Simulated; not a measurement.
## AlH4SF: geometry relaxation

System: AlH4SF.
Method: RKS PBE-D4/def2-SVP.

The input holds or restrains some coordinates. It belongs to a series of runs on one base structure; here: pulled along the bonds that form and break, towards end A.

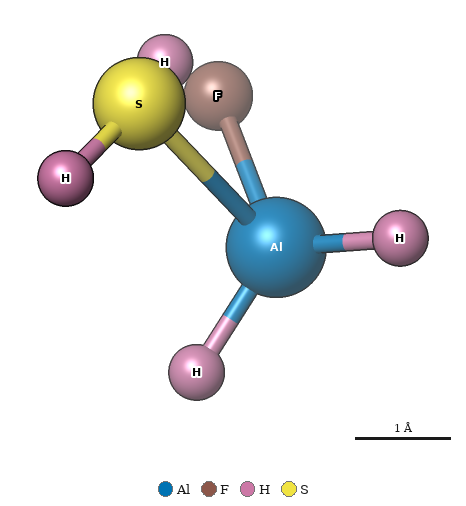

The structure as given in the input (ball-and-stick view, seen at a tilt). Sticks mark near contacts. Bond lengths as drawn: Al–F 2.04 Å, Al–H 1.56 Å, Al–S 2.56 Å and H–S 1.40 Å.

**Input file**
```yaml
crystal:
  periodic: [false, false, false]
  atoms:
    - { symbol: Al, position_ang: [0.0, 0.0, 0.0] }
    - { symbol: F, position_ang: [0.0, 0.0, 2.04] }
    - { symbol: H, position_ang: [1.351, 0.0, -0.78] }
    - { symbol: H, position_ang: [-1.351, 0.0, -0.78] }
    - { symbol: S, position_ang: [0.107, -2.427, 0.8072] }
    - { symbol: H, position_ang: [-0.6505, -3.2374, -0.0469] }
    - { symbol: H, position_ang: [0.0529, -1.1996, 1.9334] }
basis:
  gaussian: { orbitals: def2-SVP }
hamiltonian:
  xc: pbe
  dispersion: d4
relax:
  f_tol: 0.15
  max_steps: 25
  restrain:
    - { distance: [0, 4], at: 3.46, k: 30.0 }
    - { distance: [6, 1], at: 2.12, k: 30.0 }
    - { distance: [0, 1], at: 1.69, k: 30.0 }
    - { distance: [6, 4], at: 1.4, k: 30.0 }
output:
  orbitals: {}
```

Run as:
```bash
dft run input.yaml --threads 1 --pin off --max-ram 2048MiB --backend cpu --events-out ev --progress --plain --runs-dir out
```

**Output**
```
The last accepted step is kept in [file] (removed where the run ends without a failure and the disk answers)
Engine: dft, x86_64-unknown-linux-gnu
Functional definition: PBE
  parameter kappa = 0.804
  parameter beta = 0.06672455060314922
  exchange = pbe_x(kappa = kappa, mu = beta*pi^2/3)
  correlation = pbe_c(beta = beta)
778 factors; their error is unknown
mean field evaluation 1: about -20193.4423 eV, gradient 2.9e1 eV
mean field evaluation 2: about -20190.8809 eV, gradient 5.2e1 eV
mean field evaluation 4: about -20195.4678 eV, gradient 2.8e0 eV
mean field evaluation 8: about -20195.4903 eV, gradient 3.2e-2 eV
mean field evaluation 16: about -20195.4441 eV, gradient 2.4e-5 eV
mean field -20195.44408306 eV, -742.1688810887 hartree, gradient 2.4e-5 eV, S^2 0.000000; 0 other end points of the search recorded, 0 dependent functions left out
the calculation of the forces begins
reference -20195.44411989 eV, -742.1688824422 hartree; 21, 21 occupied and 49, 49 virtual orbitals, 778 factors
relax step   1: F+E_penalty+E_count = -20195.55788560 eV  Δ(F+E_penalty+E_count) = +0.000e0 eV  max|allowed force component| = 2.224e0 eV/Å  E_restraint = 27.60042661 eV  max|allowed force component, restraints' pulls added| = 3.248e1 eV/Å  Δτ_max = 0.0000 Å  (25 SCF iters, accepted)
  distance Al 0 - S 4 = 2.5600 Å
  distance H 6 - F 1 = 1.2055 Å
  distance Al 0 - F 1 = 2.0400 Å
  distance H 6 - S 4 = 1.6667 Å
these checks for a lower state are left out or cut short: starts, cluster_reference, orbital_swaps, neighbouring_geometries, increment
778 factors; their error is unknown
mean field -20195.19538850 eV, -742.1597417321 hartree, gradient 2.4e-5 eV, S^2 0.000000; 0 other end points of the search recorded, 0 dependent functions left out
the calculation of the forces begins
reference -20195.19542578 eV, -742.1597431023 hartree; 21, 21 occupied and 49, 49 virtual orbitals, 778 factors
relax step   2: F+E_penalty+E_count = -20195.30566031 eV  Δ(F+E_penalty+E_count) = +2.522e-1 eV  max|allowed force component| = 2.028e0 eV/Å  E_restraint = 11.60121397 eV  max|allowed force component, restraints' pulls added| = 2.278e1 eV/Å  Δτ_max = 0.1949 Å  (31 SCF iters, accepted)
  distance Al 0 - S 4 = 2.9086 Å
  distance H 6 - F 1 = 1.5005 Å
  distance Al 0 - F 1 = 1.9319 Å
  distance H 6 - S 4 = 1.5647 Å
these checks for a lower state are left out or cut short: starts, cluster_reference, orbital_swaps, neighbouring_geometries, increment
778 factors; their error is unknown
mean field evaluation 32: about -20195.6256 eV, gradient 1.7e-5 eV
mean field -20195.62561266 eV, -742.1755521786 hartree, gradient 1.7e-5 eV, S^2 0.000000; 0 other end points of the search recorded, 0 dependent functions left out
the calculation of the forces begins
reference -20195.62565048 eV, -742.1755535686 hartree; 21, 21 occupied and 49, 49 virtual orbitals, 778 factors
relax step   3: F+E_penalty+E_count = -20195.73242544 eV  Δ(F+E_penalty+E_count) = -4.268e-1 eV  max|allowed force component| = 1.827e0 eV/Å  E_restraint = 2.73317429 eV  max|allowed force component, restraints' pulls added| = 1.045e1 eV/Å  Δτ_max = 0.1948 Å  (31 SCF iters, accepted)
  distance Al 0 - S 4 = 3.1596 Å
  distance H 6 - F 1 = 1.8465 Å
  distance Al 0 - F 1 = 1.8059 Å
  distance H 6 - S 4 = 1.4612 Å
these checks for a lower state are left out or cut short: starts, cluster_reference, orbital_swaps, neighbouring_geometries, increment
778 factors; their error is unknown
mean field -20196.30581913 eV, -742.2005493051 hartree, gradient 1.3e-5 eV, S^2 0.000000; 0 other end points of the search recorded, 0 dependent functions left out
the calculation of the forces begins
reference -20196.30585748 eV, -742.2005507147 hartree; 21, 21 occupied and 49, 49 virtual orbitals, 778 factors
relax step   4: F+E_penalty+E_count = -20196.40912375 eV  Δ(F+E_penalty+E_count) = -6.767e-1 eV  max|allowed force component| = 1.466e0 eV/Å  E_restraint = 0.06990345 eV  max|allowed force component, restraints' pulls added| = 1.571e0 eV/Å  Δτ_max = 0.1938 Å  (33 SCF iters, accepted)
  distance Al 0 - S 4 = 3.3941 Å
  distance H 6 - F 1 = 2.1105 Å
  distance Al 0 - F 1 = 1.6926 Å
  distance H 6 - S 4 = 1.4148 Å
these checks for a lower state are left out or cut short: starts, cluster_reference, orbital_swaps, neighbouring_geometries, increment
778 factors; their error is unknown
mean field -20196.71578367 eV, -742.2156152241 hartree, gradient 1.3e-5 eV, S^2 0.000000; 0 other end points of the search recorded, 0 dependent functions left out
the calculation of the forces begins
reference -20196.71582204 eV, -742.2156166343 hartree; 21, 21 occupied and 49, 49 virtual orbitals, 778 factors
relax step   5: F+E_penalty+E_count = -20196.81720132 eV  Δ(F+E_penalty+E_count) = -4.081e-1 eV  max|allowed force component| = 1.372e0 eV/Å  E_restraint = 0.02164873 eV  max|allowed force component, restraints' pulls added| = 1.536e0 eV/Å  Δτ_max = 0.1982 Å  (27 SCF iters, accepted)
  distance Al 0 - S 4 = 3.4347 Å
  distance H 6 - F 1 = 2.1281 Å
  distance Al 0 - F 1 = 1.6973 Å
  distance H 6 - S 4 = 1.4262 Å
these checks for a lower state are left out or cut short: starts, cluster_reference, orbital_swaps, neighbouring_geometries, increment
778 factors; their error is unknown
mean field -20196.82782864 eV, -742.2197328009 hartree, gradient 8.8e-6 eV, S^2 0.000000; 0 other end points of the search recorded, 0 dependent functions left out
the calculation of the forces begins
reference -20196.82786728 eV, -742.2197342209 hartree; 21, 21 occupied and 49, 49 virtual orbitals, 778 factors
relax step   6: F+E_penalty+E_count = -20196.92870637 eV  Δ(F+E_penalty+E_count) = -1.115e-1 eV  max|allowed force component| = 8.746e-1 eV/Å  E_restraint = 0.00351857 eV  max|allowed force component, restraints' pulls added| = 4.177e-1 eV/Å  Δτ_max = 0.1996 Å  (27 SCF iters, accepted)
  distance Al 0 - S 4 = 3.4465 Å
  distance H 6 - F 1 = 2.1239 Å
  distance Al 0 - F 1 = 1.6953 Å
  distance H 6 - S 4 = 1.3970 Å
these checks for a lower state are left out or cut short: starts, cluster_reference, orbital_swaps, neighbouring_geometries, increment
778 factors; their error is unknown
mean field -20196.86546093 eV, -742.2211157620 hartree, gradient 8.1e-6 eV, S^2 0.000000; 0 other end points of the search recorded, 0 dependent functions left out
the calculation of the forces begins
reference -20196.86549994 eV, -742.2211171957 hartree; 21, 21 occupied and 49, 49 virtual orbitals, 778 factors
relax step   7: F+E_penalty+E_count = -20196.96608059 eV  Δ(F+E_penalty+E_count) = -3.737e-2 eV  max|allowed force component| = 7.683e-1 eV/Å  E_restraint = 0.00448909 eV  max|allowed force component, restraints' pulls added| = 2.457e-1 eV/Å  Δτ_max = 0.1996 Å  (28 SCF iters, accepted)
  distance Al 0 - S 4 = 3.4462 Å
  distance H 6 - F 1 = 2.1256 Å
  distance Al 0 - F 1 = 1.6958 Å
  distance H 6 - S 4 = 1.3934 Å
these checks for a lower state are left out or cut short: starts, cluster_reference, orbital_swaps, neighbouring_geometries, increment
778 factors; their error is unknown
mean field evaluation 64: about -20196.9407 eV, gradient 2.5e-1 eV
mean field -20196.89591242 eV, -742.2222348338 hartree, gradient 2.6e-5 eV, S^2 0.000000; 0 other end points of the search recorded, 0 dependent functions left out
the calculation of the forces begins
reference -20196.89595160 eV, -742.2222362734 hartree; 21, 21 occupied and 49, 49 virtual orbitals, 778 factors
relax step   8: F+E_penalty+E_count = -20196.99558531 eV  Δ(F+E_penalty+E_count) = -2.950e-2 eV  max|allowed force component| = 6.455e-1 eV/Å  E_restraint = 0.00531815 eV  max|allowed force component, restraints' pulls added| = 8.818e-2 eV/Å  Δτ_max = 0.2000 Å  (25 SCF iters, accepted)
```

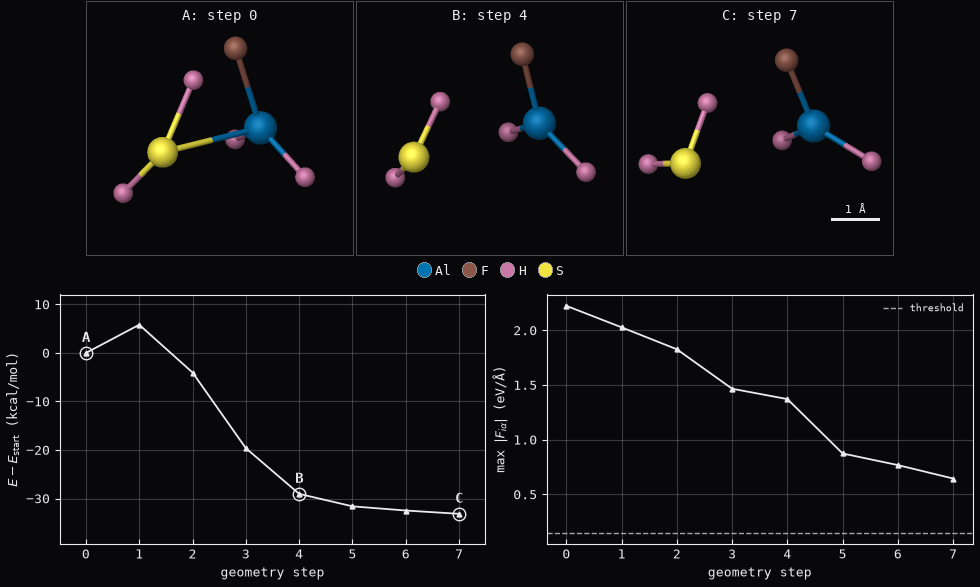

Frames of the restrained relaxation (ball-and-stick view, seen at a tilt) above the curves, on which the letters mark them (the first geometry is step 0 here and step 1 in the log).

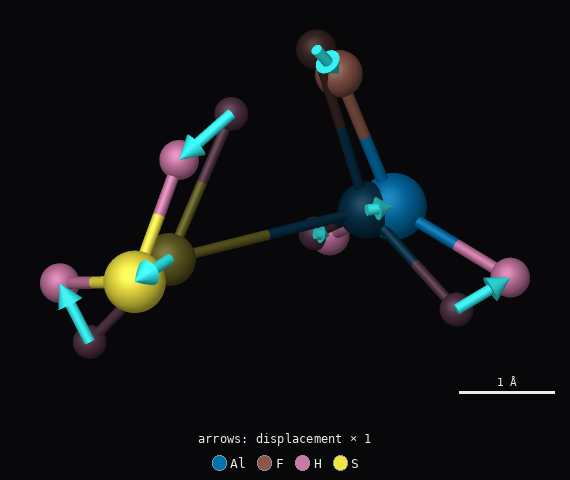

Start (faint) and end (solid) with the displacements as teal arrows, at true length (ball-and-stick view, seen at a tilt). The two geometries are laid on each other by the best rigid fit. The largest move after the best rigid fit is that of H7, 0.75 Å. By element the largest moves are H 0.75 Å, S 0.63 Å, F 0.49 Å, Al 0.30 Å. Among the contacts that change: Al1–S5 2.560 → 3.446 Å, Al1–F2 2.040 → 1.696 Å, S5–H7 1.667 → 1.390 Å, S5–H6 1.400 → 1.367 Å. Bonds break: Al1–S5 (2.56 → 3.45 Å). Among the angles that change: H6–S5–H7 145.2° → 93.1°, H3–Al1–H4 120.0° → 127.6°, F2–Al1–H4 120.0° → 114.8°. Over 7 geometry steps the energy falls by 33.2 kcal/mol. Largest force component: 2.2 eV/Å at the start, 0.65 eV/Å at the end. (Atoms are counted from 1 in the order of the input.)

```
  distance Al 0 - S 4 = 3.4464 Å
  distance H 6 - F 1 = 2.1249 Å
  distance Al 0 - F 1 = 1.6961 Å
  distance H 6 - S 4 = 1.3896 Å
778 factors; their error is unknown
mean field -20196.89591242 eV, -742.2222348338 hartree, gradient 2.6e-5 eV, S^2 0.000000; 1 other end points of the search recorded, 0 dependent functions left out
the calculation of the forces begins
reference -20196.89595160 eV, -742.2222362734 hartree; 21, 21 occupied and 49, 49 virtual orbitals, 778 factors
Total energy: -20196.99562449 eV, -742.2258991846 hartree
Atom 0 at     0.070303     0.277191    -0.098414 Å, force    -0.003367    -0.369249    -0.040913 eV/Å
Atom 1 at    -0.061301     0.203011     1.590954 Å, force    -0.013049     0.063802     0.127635 eV/Å
Atom 2 at     1.499171     0.629518    -0.700544 Å, force    -0.000321     0.009410     0.017009 eV/Å
Atom 3 at    -1.310449     0.142969    -0.884149 Å, force     0.031015     0.009322    -0.010006 eV/Å
Atom 4 at     0.309510    -3.000149     0.940581 Å, force    -0.158879     0.645549     0.070391 eV/Å
Atom 5 at    -0.992031    -3.201297     0.575658 Å, force     0.078575     0.075635     0.088176 eV/Å
Atom 6 at    -0.005803    -1.915242     1.749615 Å, force     0.066027    -0.434468    -0.252293 eV/Å
Dipole moment:    -0.183961    -0.067978    -0.122454 e Å
```

**Trajectory as extended XYZ (Å, eV, eV/Å), 8 frames, from step=1 to step=8**
```
7
Properties=species:S:1:pos:R:3:forces:R:3 step=1 energy=-20195.55789
Al    0.0000    0.0000    0.0000    0.0536  -2.2242   0.9844
F     0.0000    0.0000    2.0400    0.3213  -0.6282  -1.3258
H     1.3510    0.0000   -0.7800    0.5839   0.7134   0.1840
H    -1.3510    0.0000   -0.7800   -0.5996   0.5752   0.1465
S     0.1070   -2.4270    0.8072    1.1616  -0.0236  -0.8933
H    -0.6505   -3.2374   -0.0469   -0.3191   0.8713   1.0038
H     0.0529   -1.1996    1.9334   -1.2018   0.7161  -0.0995
7
Properties=species:S:1:pos:R:3:forces:R:3 step=2 energy=-20195.30566
Al   -0.0063    0.1750    0.0206    0.3598  -2.0276   1.6607
F    -0.0015    0.1292    1.9519    0.0920  -0.0609  -1.9313
H     1.3560    0.0134   -0.7747    0.2590   0.6484   0.2555
H    -1.3581    0.0114   -0.7764   -0.3983   0.4706   0.2344
S     0.1356   -2.5911    0.9083    2.0037   0.2624   0.0142
H    -0.6601   -3.2329   -0.0371   -0.8123   1.0691   0.9876
H     0.0437   -1.3690    1.8810   -1.5038  -0.3621  -1.2210
7
Properties=species:S:1:pos:R:3:forces:R:3 step=3 energy=-20195.73242
Al   -0.0081    0.2977    0.0539    0.3734  -1.6872   1.0518
F    -0.0034    0.2872    1.8597   -0.0504   0.3156  -1.7070
H     1.3555    0.0232   -0.7686   -0.0247   0.6510   0.3607
H    -1.3600    0.0175   -0.7698   -0.1228   0.4724   0.3633
S     0.1828   -2.7192    0.9729    1.8270  -0.3317   0.2382
H    -0.6774   -3.2113   -0.0206   -0.6055   1.3694   1.1166
H     0.0200   -1.5591    1.8462   -1.3969  -0.7895  -1.4235
7
Properties=species:S:1:pos:R:3:forces:R:3 step=4 energy=-20196.40912
Al   -0.0070    0.3632    0.0572    0.2905  -1.4664  -0.6851
F    -0.0004    0.3883    1.7496   -0.1007   0.3451   0.0841
H     1.3572    0.0624   -0.7508   -0.0263   0.5824   0.2704
H    -1.3658    0.0438   -0.7511   -0.0578   0.4347   0.3200
S     0.2805   -2.8731    1.0387    0.1251  -0.0480  -0.3369
H    -0.7038   -3.1274    0.0399    0.3755   0.9400   1.3165
H    -0.0513   -1.7212    1.7901   -0.6062  -0.7879  -0.9690
7
Properties=species:S:1:pos:R:3:forces:R:3 step=5 energy=-20196.81720
Al    0.0131    0.2254   -0.0078    0.2410  -0.3407  -0.3533
F    -0.0188    0.3430    1.6851   -0.0669   0.0219  -0.0164
H     1.4505    0.2373   -0.7490   -0.3115   0.1264   0.1906
H    -1.4330    0.1602   -0.7278    0.2507   0.0071   0.1586
S     0.3613   -3.0036    1.1103   -1.3378   1.3718  -0.4772
H    -0.7258   -3.0447    0.2125    0.7461  -0.1097   0.6883
H    -0.1378   -1.7815    1.6503    0.4784  -1.0768  -0.1907
7
Properties=species:S:1:pos:R:3:forces:R:3 step=6 energy=-20196.92871
Al    0.0737    0.2445   -0.0508   -0.1728  -0.4119  -0.0123
F    -0.0339    0.2862    1.6406    0.0966   0.0697   0.1107
H     1.4687    0.4344   -0.7745    0.0813   0.0912   0.0369
H    -1.3672    0.0873   -0.7181    0.0617   0.0121  -0.0971
S     0.3172   -3.0042    1.0737   -0.4172   0.8746  -0.0832
H    -0.8193   -3.0773    0.3089    0.1320  -0.0403   0.1848
H    -0.1298   -1.8349    1.6938    0.2184  -0.5954  -0.1400
7
Properties=species:S:1:pos:R:3:forces:R:3 step=7 energy=-20196.96608
Al    0.0961    0.2573   -0.0837   -0.0392  -0.3881   0.0422
F     0.0382    0.2286    1.6108   -0.0135   0.1017   0.1074
H     1.4765    0.6338   -0.7716    0.0167   0.0229   0.0013
H    -1.3259    0.0323   -0.7703    0.0478   0.0210  -0.0597
S     0.2948   -2.9949    1.0389   -0.3347   0.7683   0.0208
H    -0.9085   -3.1378    0.4054    0.0774  -0.0161   0.0938
H    -0.1618   -1.8833    1.7441    0.2455  -0.5097  -0.2057
7
Properties=species:S:1:pos:R:3:forces:R:3 step=8 energy=-20196.99559
Al    0.0703    0.2772   -0.0984   -0.0034  -0.3692  -0.0409
F    -0.0613    0.2030    1.5910   -0.0130   0.0638   0.1276
H     1.4992    0.6295   -0.7005   -0.0003   0.0094   0.0170
H    -1.3104    0.1430   -0.8841    0.0310   0.0093  -0.0100
S     0.3095   -3.0001    0.9406   -0.1589   0.6455   0.0704
H    -0.9920   -3.2013    0.5757    0.0786   0.0756   0.0882
H    -0.0058   -1.9152    1.7496    0.0660  -0.4345  -0.2523
```

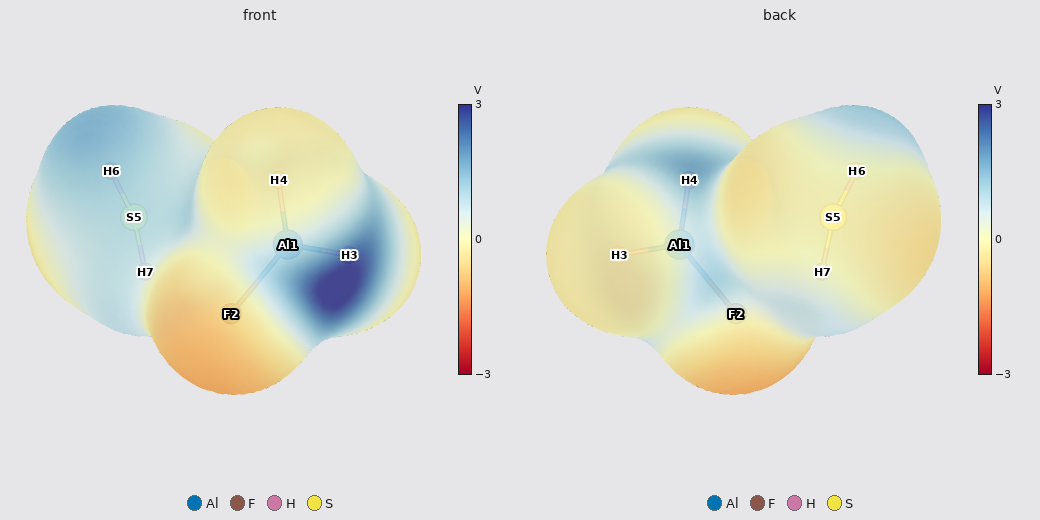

The electrostatic potential painted on the density surface at 0.002 e/bohr³, seen at a tilt and from behind; the colour scale runs from red (negative) to blue (positive).

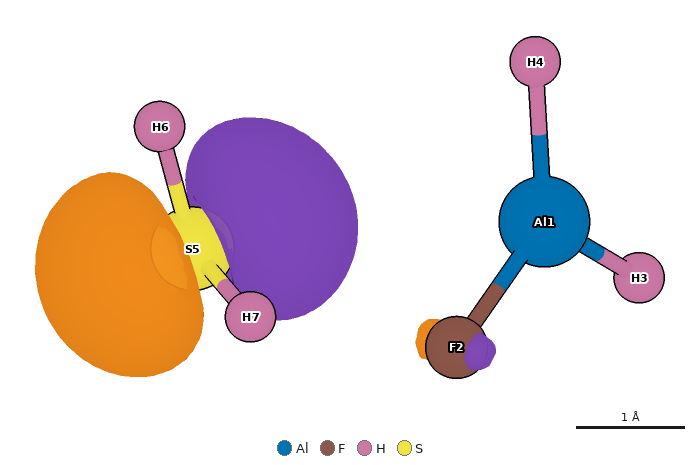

The HOMO at ±0.2 Å⁻³ᐟ² (orange and purple are the two phases), seen face on. Its energy is −6.62 eV.

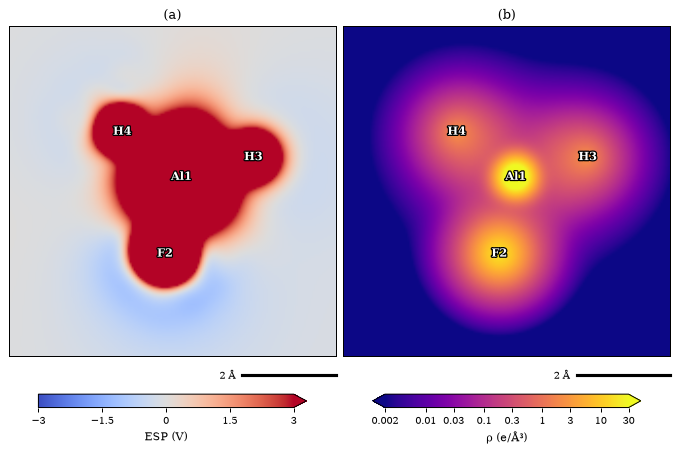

(a) molecular electrostatic potential; (b) electron density on the plane of atoms H3, Al1 and H4. The section cuts through Al, F and H sites. Al–F (1.70 Å): ρ at the midpoint is about 0.74 e/Å³.

**Key numbers**

```csv
quantity,value
outcome,converged under the restraints of the input
total energy,−20196.9956 eV
mean-field energy,−20196.8960 eV
"largest force (length of the vector) at the end, held atoms and coordinates included",0.669 eV/Å
hardware,"1 thread of Intel Xeon (Granite Rapids), 32 GiB of memory available, shared host"
wall time,13 s
peak memory,0.15 GiB
```
